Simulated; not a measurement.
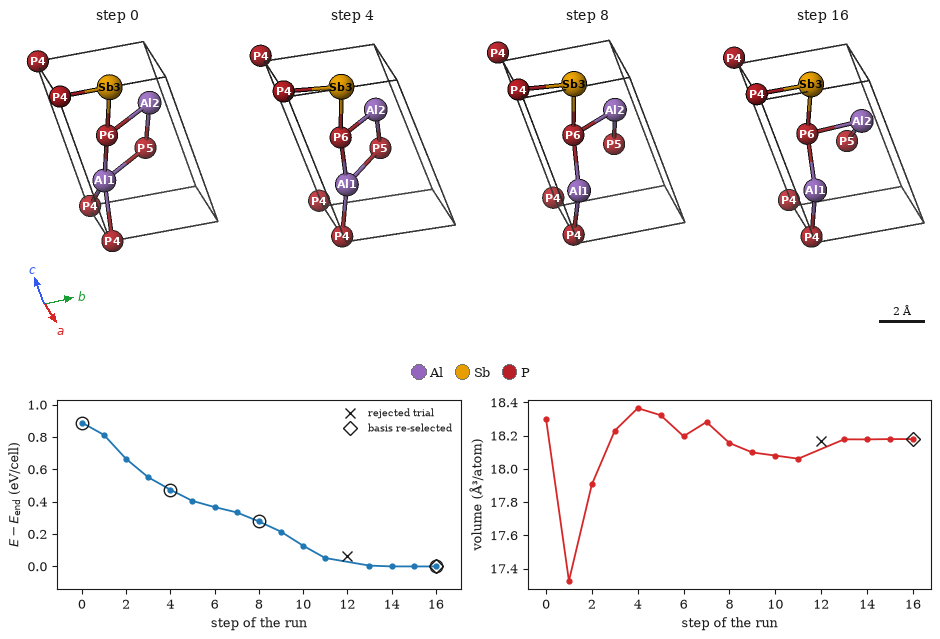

Frames of a relaxation of solid Al₂SbP₃ (built on the Ca2CuO3-71 type type), marked on the history of the run. A ball-and-stick model of the cell of the calculation, reduced to other axes, seen from a free direction. Lengths and directions refer to the drawn axes.

Case: shaken.

The calculation used DFT, PBEsol, plane waves, PAW. (plane-wave cutoff 420 eV; k-point mesh 8 × 8 × 8; occupations fermi dirac; smearing width 0.05 eV; no spin polarisation; cell and atoms relaxed; force threshold 0.01 eV/Å; at most 120 steps)

Describe the path.

Answer. The largest move relative to the cell is that of Al2, 0.97 Å roughly along +a. By element the largest moves are Al 0.97 Å, P 0.53 Å, Sb 0.41 Å. The volume changes by −0.7 %, with a 2.741 → 2.788 Å (+1.7 %), b 5.211 → 5.251 Å (+0.8 %), c 8.206 → 8.057 Å (−1.8 %), α 107.9° → 109.0°, β 99.5° → 101.3°. Among the contacts that change: Al2–P5 3.738 → 2.582 Å, Al1–P6 3.663 → 2.559 Å, Al2–P4 2.786 → 3.849 Å, Al1–P5 2.874 → 3.843 Å. New near contacts form, among them: Al1–P6 (3.66 → 2.56 Å), Al2–P5 (3.74 → 2.58 Å). Bond angles that change, for instance: Al1–P4–Al2 121.9° → 179.7°, Al2–P5–Sb3 176.8° → 145.7°, Al1–P6–Sb3 179.3° → 148.8°. The space group (tolerance 0.01 Å) goes from P1 (No. 1) to C2/m (No. 12). The energy falls by 0.890 eV per cell of the calculation in 14 accepted moves (16 points after the start). The largest force component goes from 1.7 to 0.0012 eV/Å. The pressure goes from −1.29 to 0.00 GPa. The line search rejected the trial step at point 12 of the run, counted from 0. The SCF was repeated once at an unchanged geometry on a basis and grid sized afresh for the cell, which shifted the energy by 0.1 meV per cell of the calculation at most. Cost: 9.8 min on 2 threads of Arm Neoverse V1 (shared host), peak memory 0.81 GiB. Energy changes below include the shifts from bases selected anew. From step 0 to 4: P4 moves most (0.50 Å), volume +0.3 %, energy −0.415 eV per cell of the calculation. From step 4 to 8: Al1 moves most (0.65 Å), volume −1.1 %, energy −0.196 eV per cell of the calculation. From step 8 to 16: Al2 moves most (0.65 Å), volume +0.1 %, energy −0.279 eV per cell of the calculation.

| step | E − E(0), meV/atom | largest force component, eV/Å | pressure, GPa | volume, Å³/atom | note |
| --- | --- | --- | --- | --- | --- |
| 0 | 0.00 | 1.6523 | -1.29 | 18.303 |  |
| 1 | -12.72 | 0.7496 | 3.14 | 17.326 |  |
| 2 | -37.44 | 0.4273 | 0.68 | 17.907 |  |
| 3 | -56.39 | 0.2613 | 0.21 | 18.230 |  |
| 4 | -69.20 | 0.1634 | 0.26 | 18.366 |  |
| 5 | -80.77 | 0.1647 | 0.05 | 18.323 |  |
| 6 | -87.14 | 0.1987 | 0.37 | 18.197 |  |
| 7 | -92.60 | 0.0928 | -0.16 | 18.282 |  |
| 8 | -101.92 | 0.2192 | 0.40 | 18.156 |  |
| 9 | -112.50 | 0.2557 | 0.61 | 18.099 |  |
| 10 | -126.93 | 0.3789 | 0.45 | 18.080 |  |
| 11 | -139.64 | 0.3874 | 0.49 | 18.062 |  |
| 12 | -138.06 | 0.3339 | 0.28 | 18.166 | rejected |
| 13 | -147.48 | 0.1171 | -0.02 | 18.178 |  |
| 14 | -148.31 | 0.0055 | 0.01 | 18.178 |  |
| 15 | -148.33 | 0.0012 | 0.00 | 18.180 |  |
| 16 | -148.35 | 0.0012 | 0.00 | 18.180 | same geometry, new basis |
